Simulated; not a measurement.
**Run report: CH$_{5}$AlO, molecular dynamics (part 1 of 3)**

The run: molecular dynamics of CH$_{5}$AlO. Method and program: RKS PBE0-D4/def2-SVP.

It belongs to a series of runs on one base structure; here: dynamics from the highest image of the converged band.

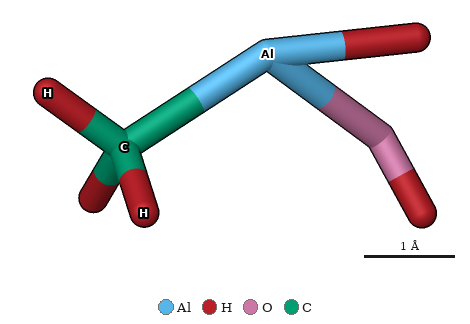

Figure 1. The structure as given in the input (stick view, seen at a tilt). Sticks mark near contacts. Bond lengths as drawn: Al–C 1.97 Å, Al–H 1.73 Å, Al–O 1.86 Å, C–H 1.10 to 1.11 Å and H–O 0.97 Å.

**Input**
```yaml
crystal:
  periodic: [false, false, false]
  atoms:
    - { symbol: Al, position_ang: [-0.326435, -0.524361, 0.581882] }
    - { symbol: H, position_ang: [1.233114, -0.758291, 1.286818] }
    - { symbol: O, position_ang: [1.386226, 0.186888, 0.385291] }
    - { symbol: H, position_ang: [2.094401, 0.245941, -0.280065] }
    - { symbol: C, position_ang: [-1.552478, -0.092786, -0.899547] }
    - { symbol: H, position_ang: [-2.613246, -0.281775, -0.669386] }
    - { symbol: H, position_ang: [-1.44684, 0.969298, -1.184204] }
    - { symbol: H, position_ang: [-1.294943, -0.696816, -1.788988] }
basis:
  gaussian: { orbitals: def2-SVP }
hamiltonian:
  xc: pbe0
  dispersion: d4
md:
  timestep: 0.5
  n_steps: 200
  ensemble: nve
  temperature: 300.0
  initial_velocities: maxwell_boltzmann
  seed: 2865
```

Machine: 1 thread of AMD EPYC (Zen 5), 32 GiB of memory available, shared host.

Command:
```bash
dft run input.yaml --threads 1 --pin off --max-ram 2048MiB --backend cpu --events-out ev --progress --plain --runs-dir out
```

**Log**
```
Engine: dft, x86_64-unknown-linux-gnu
Functional definition: PBE0
  parameter a = 0.25
  parameter kappa = 0.804
  parameter beta = 0.06672455060314922
  exchange = (1 - a)*pbe_x(kappa = kappa, mu = beta*pi^2/3) + a*exact_x
  correlation = pbe_c(beta = beta)
746 factors; integrals over basis functions are off by at most 3.9e-4 eV
mean field evaluation 1: about -9740.8292 eV, gradient 6.4e1 eV
mean field evaluation 2: about -9721.9028 eV, gradient 1.1e2 eV
mean field evaluation 4: about -9749.4408 eV, gradient 6.7e0 eV
mean field evaluation 8: about -9749.5543 eV, gradient 4.5e-2 eV
mean field -9749.55430291 eV, -358.2895121468 hartree, gradient 2.0e-5 eV, S^2 0.000000; 0 other end points of the search recorded, 0 dependent functions left out
the calculation of the forces begins
reference -9749.55433126 eV, -358.2895131887 hartree; 16, 16 occupied and 55, 55 virtual orbitals, 746 factors
md step     0: t =     0.00 fs  T =   300.0 K  F+E_penalty+E_count = -9749.63712297 eV  E_kin = 0.232668 eV  conserved = -9749.40445497 eV  (24 SCF iters)
these checks for a lower state are left out or cut short: starts, cluster_reference, orbital_swaps, neighbouring_geometries, increment
746 factors; integrals over basis functions are off by at most 3.7e-4 eV
mean field evaluation 16: about -9749.5466 eV, gradient 9.5e-1 eV
mean field -9749.54780377 eV, -358.2892733076 hartree, gradient 2.6e-5 eV, S^2 0.000000; 0 other end points of the search recorded, 0 dependent functions left out
the calculation of the forces begins
reference -9749.54783211 eV, -358.2892743493 hartree; 16, 16 occupied and 55, 55 virtual orbitals, 746 factors
md step     1: t =     0.50 fs  T =   291.4 K  F+E_penalty+E_count = -9749.63037653 eV  E_kin = 0.225992 eV  conserved = -9749.40438445 eV  (24 SCF iters)
[... from here on the SCF iterations and repeated set-up lines of each step are left out, up to the last step ...]
md step     2: t =     1.00 fs  T =   267.7 K  F+E_penalty+E_count = -9749.61165316 eV  E_kin = 0.207581 eV  conserved = -9749.40407186 eV  (24 SCF iters)
md step     3: t =     1.50 fs  T =   235.2 K  F+E_penalty+E_count = -9749.58602937 eV  E_kin = 0.182425 eV  conserved = -9749.40360484 eV  (24 SCF iters)
md step     4: t =     2.00 fs  T =   203.4 K  F+E_penalty+E_count = -9749.56088158 eV  E_kin = 0.157724 eV  conserved = -9749.40315731 eV  (24 SCF iters)
md step     5: t =     2.50 fs  T =   180.9 K  F+E_penalty+E_count = -9749.54320352 eV  E_kin = 0.140291 eV  conserved = -9749.40291248 eV  (24 SCF iters)
md step     6: t =     3.00 fs  T =   172.6 K  F+E_penalty+E_count = -9749.53682976 eV  E_kin = 0.133868 eV  conserved = -9749.40296175 eV  (24 SCF iters)
md step     7: t =     3.50 fs  T =   177.7 K  F+E_penalty+E_count = -9749.54106151 eV  E_kin = 0.137811 eV  conserved = -9749.40325066 eV  (24 SCF iters)
md step     8: t =     4.00 fs  T =   190.6 K  F+E_penalty+E_count = -9749.55147293 eV  E_kin = 0.147855 eV  conserved = -9749.40361835 eV  (24 SCF iters)
md step     9: t =     4.50 fs  T =   204.3 K  F+E_penalty+E_count = -9749.56233075 eV  E_kin = 0.158435 eV  conserved = -9749.40389551 eV  (24 SCF iters)
md step    10: t =     5.00 fs  T =   213.0 K  F+E_penalty+E_count = -9749.56918805 eV  E_kin = 0.165201 eV  conserved = -9749.40398680 eV  (24 SCF iters)
md step    11: t =     5.50 fs  T =   214.7 K  F+E_penalty+E_count = -9749.57041130 eV  E_kin = 0.166520 eV  conserved = -9749.40389148 eV  (24 SCF iters)
md step    12: t =     6.00 fs  T =   210.9 K  F+E_penalty+E_count = -9749.56727677 eV  E_kin = 0.163603 eV  conserved = -9749.40367361 eV  (24 SCF iters)
md step    13: t =     6.50 fs  T =   205.8 K  F+E_penalty+E_count = -9749.56303947 eV  E_kin = 0.159622 eV  conserved = -9749.40341751 eV  (24 SCF iters)
md step    14: t =     7.00 fs  T =   204.3 K  F+E_penalty+E_count = -9749.56163695 eV  E_kin = 0.158442 eV  conserved = -9749.40319504 eV  (24 SCF iters)
md step    15: t =     7.50 fs  T =   210.8 K  F+E_penalty+E_count = -9749.56654491 eV  E_kin = 0.163493 eV  conserved = -9749.40305174 eV  (24 SCF iters)
md step    16: t =     8.00 fs  T =   228.2 K  F+E_penalty+E_count = -9749.58002663 eV  E_kin = 0.177020 eV  conserved = -9749.40300681 eV  (24 SCF iters)
md step    17: t =     8.50 fs  T =   257.5 K  F+E_penalty+E_count = -9749.60280336 eV  E_kin = 0.199744 eV  conserved = -9749.40305891 eV  (24 SCF iters)
md step    18: t =     9.00 fs  T =   297.7 K  F+E_penalty+E_count = -9749.63407010 eV  E_kin = 0.230878 eV  conserved = -9749.40319184 eV  (24 SCF iters)
md step    19: t =     9.50 fs  T =   346.1 K  F+E_penalty+E_count = -9749.67176945 eV  E_kin = 0.268392 eV  conserved = -9749.40337734 eV  (25 SCF iters)
md step    20: t =    10.00 fs  T =   399.1 K  F+E_penalty+E_count = -9749.71307786 eV  E_kin = 0.309504 eV  conserved = -9749.40357408 eV  (25 SCF iters)
md step    21: t =    10.50 fs  T =   453.1 K  F+E_penalty+E_count = -9749.75511206 eV  E_kin = 0.351388 eV  conserved = -9749.40372397 eV  (25 SCF iters, 3 dispersion substeps)
md step    22: t =    11.00 fs  T =   505.6 K  F+E_penalty+E_count = -9749.79587698 eV  E_kin = 0.392120 eV  conserved = -9749.40375709 eV  (25 SCF iters, 3 dispersion substeps)
md step    23: t =    11.50 fs  T =   556.7 K  F+E_penalty+E_count = -9749.83534337 eV  E_kin = 0.431728 eV  conserved = -9749.40361514 eV  (25 SCF iters, 3 dispersion substeps)
md step    24: t =    12.00 fs  T =   609.9 K  F+E_penalty+E_count = -9749.87628936 eV  E_kin = 0.472997 eV  conserved = -9749.40329218 eV  (24 SCF iters, 3 dispersion substeps)
md step    25: t =    12.50 fs  T =   672.3 K  F+E_penalty+E_count = -9749.92430093 eV  E_kin = 0.521432 eV  conserved = -9749.40286936 eV  (24 SCF iters, 3 dispersion substeps)
md step    26: t =    13.00 fs  T =   752.9 K  F+E_penalty+E_count = -9749.98645326 eV  E_kin = 0.583948 eV  conserved = -9749.40250541 eV  (24 SCF iters, 3 dispersion substeps)
md step    27: t =    13.50 fs  T =   859.4 K  F+E_penalty+E_count = -9750.06886692 eV  E_kin = 0.666502 eV  conserved = -9749.40236482 eV  (24 SCF iters, 3 dispersion substeps)
md step    28: t =    14.00 fs  T =   995.0 K  F+E_penalty+E_count = -9750.17422262 eV  E_kin = 0.771699 eV  conserved = -9749.40252348 eV  (24 SCF iters, 3 dispersion substeps)
md step    29: t =    14.50 fs  T =  1157.5 K  F+E_penalty+E_count = -9750.30061835 eV  E_kin = 0.897694 eV  conserved = -9749.40292441 eV  (24 SCF iters, 3 dispersion substeps)
md step    30: t =    15.00 fs  T =  1339.7 K  F+E_penalty+E_count = -9750.44241319 eV  E_kin = 1.038994 eV  conserved = -9749.40341945 eV  (24 SCF iters, 3 dispersion substeps)
md step    31: t =    15.50 fs  T =  1532.6 K  F+E_penalty+E_count = -9750.59245800 eV  E_kin = 1.188600 eV  conserved = -9749.40385843 eV  (24 SCF iters, 3 dispersion substeps)
md step    32: t =    16.00 fs  T =  1728.1 K  F+E_penalty+E_count = -9750.74440722 eV  E_kin = 1.340250 eV  conserved = -9749.40415676 eV  (24 SCF iters, 3 dispersion substeps)
md step    33: t =    16.50 fs  T =  1920.9 K  F+E_penalty+E_count = -9750.89408416 eV  E_kin = 1.489777 eV  conserved = -9749.40430713 eV  (24 SCF iters, 3 dispersion substeps)
md step    34: t =    17.00 fs  T =  2108.6 K  F+E_penalty+E_count = -9751.03966789 eV  E_kin = 1.635315 eV  conserved = -9749.40435240 eV  (24 SCF iters, 3 dispersion substeps)
md step    35: t =    17.50 fs  T =  2290.9 K  F+E_penalty+E_count = -9751.18106536 eV  E_kin = 1.776713 eV  conserved = -9749.40435268 eV  (24 SCF iters, 3 dispersion substeps)
md step    36: t =    18.00 fs  T =  2468.7 K  F+E_penalty+E_count = -9751.31896142 eV  E_kin = 1.914597 eV  conserved = -9749.40436453 eV  (24 SCF iters, 3 dispersion substeps)
md step    37: t =    18.50 fs  T =  2642.5 K  F+E_penalty+E_count = -9751.45387938 eV  E_kin = 2.049445 eV  conserved = -9749.40443478 eV  (24 SCF iters, 3 dispersion substeps)
md step    38: t =    19.00 fs  T =  2811.9 K  F+E_penalty+E_count = -9751.58539018 eV  E_kin = 2.180794 eV  conserved = -9749.40459632 eV  (24 SCF iters, 3 dispersion substeps)
md step    39: t =    19.50 fs  T =  2974.2 K  F+E_penalty+E_count = -9751.71155176 eV  E_kin = 2.306688 eV  conserved = -9749.40486355 eV  (24 SCF iters, 3 dispersion substeps)
md step    40: t =    20.00 fs  T =  3124.8 K  F+E_penalty+E_count = -9751.82868862 eV  E_kin = 2.423467 eV  conserved = -9749.40522119 eV  (24 SCF iters, 3 dispersion substeps)
md step    41: t =    20.50 fs  T =  3257.0 K  F+E_penalty+E_count = -9751.93165118 eV  E_kin = 2.526030 eV  conserved = -9749.40562095 eV  (24 SCF iters, 3 dispersion substeps)
md step    42: t =    21.00 fs  T =  3363.5 K  F+E_penalty+E_count = -9752.01460433 eV  E_kin = 2.608618 eV  conserved = -9749.40598631 eV  (23 SCF iters, 3 dispersion substeps)
md step    43: t =    21.50 fs  T =  3437.6 K  F+E_penalty+E_count = -9752.07226066 eV  E_kin = 2.666035 eV  conserved = -9749.40622577 eV  (23 SCF iters, 3 dispersion substeps)
md step    44: t =    22.00 fs  T =  3475.0 K  F+E_penalty+E_count = -9752.10131616 eV  E_kin = 2.695058 eV  conserved = -9749.40625846 eV  (24 SCF iters, 3 dispersion substeps)
md step    45: t =    22.50 fs  T =  3475.7 K  F+E_penalty+E_count = -9752.10168229 eV  E_kin = 2.695636 eV  conserved = -9749.40604593 eV  (24 SCF iters, 3 dispersion substeps)
md step    46: t =    23.00 fs  T =  3444.5 K  F+E_penalty+E_count = -9752.07700541 eV  E_kin = 2.671379 eV  conserved = -9749.40562604 eV  (24 SCF iters, 3 dispersion substeps)
md step    47: t =    23.50 fs  T =  3389.6 K  F+E_penalty+E_count = -9752.03399525 eV  E_kin = 2.628873 eV  conserved = -9749.40512215 eV  (24 SCF iters, 3 dispersion substeps)
md step    48: t =    24.00 fs  T =  3321.2 K  F+E_penalty+E_count = -9751.98047450 eV  E_kin = 2.575770 eV  conserved = -9749.40470477 eV  (24 SCF iters, 3 dispersion substeps)
md step    49: t =    24.50 fs  T =  3247.0 K  F+E_penalty+E_count = -9751.92277045 eV  E_kin = 2.518261 eV  conserved = -9749.40450969 eV  (24 SCF iters, 3 dispersion substeps)
md step    50: t =    25.00 fs  T =  3170.8 K  F+E_penalty+E_count = -9751.86367980 eV  E_kin = 2.459118 eV  conserved = -9749.40456143 eV  (24 SCF iters, 3 dispersion substeps)
md step    51: t =    25.50 fs  T =  3091.1 K  F+E_penalty+E_count = -9751.80212798 eV  E_kin = 2.397366 eV  conserved = -9749.40476231 eV  (23 SCF iters, 3 dispersion substeps)
md step    52: t =    26.00 fs  T =  3003.9 K  F+E_penalty+E_count = -9751.73467749 eV  E_kin = 2.329721 eV  conserved = -9749.40495616 eV  (23 SCF iters, 3 dispersion substeps)
md step    53: t =    26.50 fs  T =  2904.9 K  F+E_penalty+E_count = -9751.65793279 eV  E_kin = 2.252916 eV  conserved = -9749.40501695 eV  (24 SCF iters, 3 dispersion substeps)
md step    54: t =    27.00 fs  T =  2792.3 K  F+E_penalty+E_count = -9751.57051432 eV  E_kin = 2.165613 eV  conserved = -9749.40490129 eV  (24 SCF iters, 3 dispersion substeps)
md step    55: t =    27.50 fs  T =  2667.9 K  F+E_penalty+E_count = -9751.47379710 eV  E_kin = 2.069153 eV  conserved = -9749.40464444 eV  (24 SCF iters, 3 dispersion substeps)
md step    56: t =    28.00 fs  T =  2536.4 K  F+E_penalty+E_count = -9751.37144575 eV  E_kin = 1.967126 eV  conserved = -9749.40431991 eV  (24 SCF iters, 3 dispersion substeps)
md step    57: t =    28.50 fs  T =  2403.8 K  F+E_penalty+E_count = -9751.26831751 eV  E_kin = 1.864317 eV  conserved = -9749.40400023 eV  (24 SCF iters, 3 dispersion substeps)
md step    58: t =    29.00 fs  T =  2276.6 K  F+E_penalty+E_count = -9751.16933838 eV  E_kin = 1.765604 eV  conserved = -9749.40373413 eV  (24 SCF iters, 3 dispersion substeps)
md step    59: t =    29.50 fs  T =  2159.9 K  F+E_penalty+E_count = -9751.07870178 eV  E_kin = 1.675155 eV  conserved = -9749.40354711 eV  (24 SCF iters, 3 dispersion substeps)
md step    60: t =    30.00 fs  T =  2057.8 K  F+E_penalty+E_count = -9750.99941369 eV  E_kin = 1.595962 eV  conserved = -9749.40345131 eV  (23 SCF iters, 3 dispersion substeps)
md step    61: t =    30.50 fs  T =  1972.2 K  F+E_penalty+E_count = -9750.93304885 eV  E_kin = 1.529595 eV  conserved = -9749.40345346 eV  (24 SCF iters, 3 dispersion substeps)
md step    62: t =    31.00 fs  T =  1903.2 K  F+E_penalty+E_count = -9750.87960936 eV  E_kin = 1.476055 eV  conserved = -9749.40355461 eV  (24 SCF iters, 3 dispersion substeps)
md step    63: t =    31.50 fs  T =  1848.7 K  F+E_penalty+E_count = -9750.83749558 eV  E_kin = 1.433754 eV  conserved = -9749.40374203 eV  (24 SCF iters, 3 dispersion substeps)
md step    64: t =    32.00 fs  T =  1804.8 K  F+E_penalty+E_count = -9750.80370656 eV  E_kin = 1.399726 eV  conserved = -9749.40398068 eV  (24 SCF iters, 3 dispersion substeps)
md step    65: t =    32.50 fs  T =  1766.7 K  F+E_penalty+E_count = -9750.77441203 eV  E_kin = 1.370203 eV  conserved = -9749.40420920 eV  (24 SCF iters, 3 dispersion substeps)
md step    66: t =    33.00 fs  T =  1729.9 K  F+E_penalty+E_count = -9750.74596877 eV  E_kin = 1.341616 eV  conserved = -9749.40435282 eV  (24 SCF iters, 3 dispersion substeps)
md step    67: t =    33.50 fs  T =  1691.5 K  F+E_penalty+E_count = -9750.71619304 eV  E_kin = 1.311842 eV  conserved = -9749.40435074 eV  (24 SCF iters, 3 dispersion substeps)
md step    68: t =    34.00 fs  T =  1651.9 K  F+E_penalty+E_count = -9750.68535333 eV  E_kin = 1.281157 eV  conserved = -9749.40419588 eV  (24 SCF iters, 3 dispersion substeps)
md step    69: t =    34.50 fs  T =  1614.6 K  F+E_penalty+E_count = -9750.65615144 eV  E_kin = 1.252193 eV  conserved = -9749.40395842 eV  (24 SCF iters, 3 dispersion substeps)
md step    70: t =    35.00 fs  T =  1584.2 K  F+E_penalty+E_count = -9750.63240353 eV  E_kin = 1.228633 eV  conserved = -9749.40377026 eV  (24 SCF iters, 3 dispersion substeps)
md step    71: t =    35.50 fs  T =  1564.2 K  F+E_penalty+E_count = -9750.61692370 eV  E_kin = 1.213160 eV  conserved = -9749.40376414 eV  (24 SCF iters, 3 dispersion substeps)
md step    72: t =    36.00 fs  T =  1554.5 K  F+E_penalty+E_count = -9750.60964489 eV  E_kin = 1.205641 eV  conserved = -9749.40400394 eV  (24 SCF iters, 3 dispersion substeps)
md step    73: t =    36.50 fs  T =  1550.4 K  F+E_penalty+E_count = -9750.60686603 eV  E_kin = 1.202419 eV  conserved = -9749.40444688 eV  (24 SCF iters, 3 dispersion substeps)
md step    74: t =    37.00 fs  T =  1543.5 K  F+E_penalty+E_count = -9750.60200915 eV  E_kin = 1.197048 eV  conserved = -9749.40496152 eV  (24 SCF iters, 3 dispersion substeps)
md step    75: t =    37.50 fs  T =  1524.4 K  F+E_penalty+E_count = -9750.58765327 eV  E_kin = 1.182278 eV  conserved = -9749.40537547 eV  (24 SCF iters, 3 dispersion substeps)
md step    76: t =    38.00 fs  T =  1486.2 K  F+E_penalty+E_count = -9750.55815076 eV  E_kin = 1.152620 eV  conserved = -9749.40553034 eV  (24 SCF iters, 3 dispersion substeps)
md step    77: t =    38.50 fs  T =  1427.0 K  F+E_penalty+E_count = -9750.51202924 eV  E_kin = 1.106714 eV  conserved = -9749.40531495 eV  (24 SCF iters, 3 dispersion substeps)
md step    78: t =    39.00 fs  T =  1352.5 K  F+E_penalty+E_count = -9750.45360514 eV  E_kin = 1.048911 eV  conserved = -9749.40469404 eV  (24 SCF iters, 3 dispersion substeps)
md step    79: t =    39.50 fs  T =  1276.0 K  F+E_penalty+E_count = -9750.39336839 eV  E_kin = 0.989631 eV  conserved = -9749.40373728 eV  (24 SCF iters, 3 dispersion substeps)
md step    80: t =    40.00 fs  T =  1217.3 K  F+E_penalty+E_count = -9750.34672695 eV  E_kin = 0.944082 eV  conserved = -9749.40264459 eV  (24 SCF iters, 3 dispersion substeps)
md step    81: t =    40.50 fs  T =  1197.9 K  F+E_penalty+E_count = -9750.33079360 eV  E_kin = 0.929055 eV  conserved = -9749.40173841 eV  (25 SCF iters, 3 dispersion substeps)
md step    82: t =    41.00 fs  T =  1235.4 K  F+E_penalty+E_count = -9750.35948629 eV  E_kin = 0.958117 eV  conserved = -9749.40136910 eV  (24 SCF iters, 3 dispersion substeps)
md step    83: t =    41.50 fs  T =  1336.6 K  F+E_penalty+E_count = -9750.43838689 eV  E_kin = 1.036631 eV  conserved = -9749.40175577 eV  (24 SCF iters, 3 dispersion substeps)
md step    84: t =    42.00 fs  T =  1494.1 K  F+E_penalty+E_count = -9750.56163890 eV  E_kin = 1.158783 eV  conserved = -9749.40285605 eV  (24 SCF iters, 3 dispersion substeps)
md step    85: t =    42.50 fs  T =  1686.9 K  F+E_penalty+E_count = -9750.71267260 eV  E_kin = 1.308306 eV  conserved = -9749.40436652 eV  (24 SCF iters, 3 dispersion substeps)
md step    86: t =    43.00 fs  T =  1886.1 K  F+E_penalty+E_count = -9750.86868152 eV  E_kin = 1.462814 eV  conserved = -9749.40586726 eV  (24 SCF iters, 3 dispersion substeps)
md step    87: t =    43.50 fs  T =  2062.8 K  F+E_penalty+E_count = -9751.00680737 eV  E_kin = 1.599805 eV  conserved = -9749.40700222 eV  (24 SCF iters, 3 dispersion substeps)
md step    88: t =    44.00 fs  T =  2194.4 K  F+E_penalty+E_count = -9751.10949517 eV  E_kin = 1.701923 eV  conserved = -9749.40757209 eV  (24 SCF iters, 3 dispersion substeps)
```

Run time: the PBE0-D4/def2-SVP dynamics run behind this (8 atoms in its input) needed 2.1 min on one thread of AMD EPYC 9R45 (Zen 5). The machine was shared, and the program was a development build.
